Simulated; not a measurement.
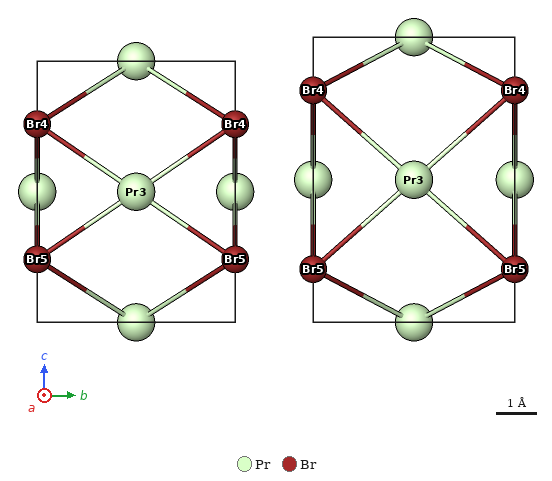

Two geometries of a crystal of Pr3Br2 (a generated structure, set up in P4/mmm) (coarse preliminary run), drawn at one scale. One is the start of a relaxation, the other its converged end. A ball-and-stick model of the cell of the calculation, seen along the a axis.

Level of theory: DFT PBE, scalar-relativistic, plane waves, PAW; 4f electrons in the core of a trivalent norm-conserving potential. Settings: plane-wave cutoff 660 eV; k-point mesh 4 × 4 × 4; occupations gaussian; smearing width 0.1 eV; no spin polarisation; cell and atoms relaxed; force threshold 0.04 eV/Å; at most 70 steps.

> Which one is relaxed?

The left one is the relaxed one. The largest moves relative to the cell, 0.36 Å, are those of Br atoms. Pr stays in place. Cell: a = b 5.110 → 5.017 Å (−1.8 %), c 7.227 → 6.618 Å (−8.4 %). Volume −11.7 %. Near-neighbour distances that change, for instance: Br–Br 2.698 → 3.192 Å, Br–Pr 3.414 → 3.037 Å, Pr–Pr 3.613 → 3.548 Å, Br–Pr 3.857 → 3.890 Å. Bond angles that change, for instance: Br–Pr–Br 83.1° → 68.6°, Br–Pr–Br 96.9° → 111.4°. The space group stays P4/mmm (No. 123). Over 4 accepted moves (5 points after the start) the energy falls by 302 meV per atom. Largest force component: 3.1 eV/Å at the start, 0.031 eV/Å at the end. The pressure goes from −3.56 to 0.00 GPa. At 1 point the geometry stayed and the basis and grid were re-selected for the new cell (energy shift of 0.1 meV per atom at most each time). The run took 72 s on 1 thread of Arm Neoverse V1, on a shared host, peak memory 0.51 GiB.

Limits of the set-up: layers or molecules are held without a dispersion correction, so their spacing is unreliable.
